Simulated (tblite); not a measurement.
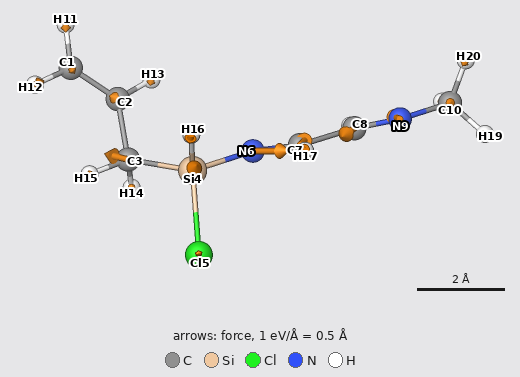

Starting geometry of C₆H₁₁ClN₂Si with the computed forces as orange arrows. Style: ball-and-stick. Shown at a tilt.

The calculation used GFN2-xTB geometry optimisation, gas phase (tblite). 

What follows when this structure is relaxed?

It isn't relaxed: the largest force vector, on an N atom, is 2.31 eV/Å. The final displacements have little in common with the starting forces (cosine between the two patterns 0.18). Over 151 geometry steps the energy falls by 0.475 eV. The largest move after the best rigid fit is that of an H atom, 1.16 Å. Largest moves by element: H 1.16 Å, N 0.65 Å, Cl 0.51 Å, C 0.44 Å, Si 0.35 Å. Some distances before and after: C–Si 1.853 → 1.911 Å, C–C 1.502 → 1.454 Å, H–Si 1.505 → 1.463 Å, C–N 1.454 → 1.421 Å. Among the angles between lasting bonds that change: Si–N–C 115.3° → 137.5°, N–Si–H 108.4° → 119.7°, C–N–C 113.9° → 120.8°. Among other motions, groups turn about N–Si by about 55°. Cost: 3.9 s on 1 thread of Intel(R) Xeon(R) Processor @ 2.70GHz, with other jobs on the host.
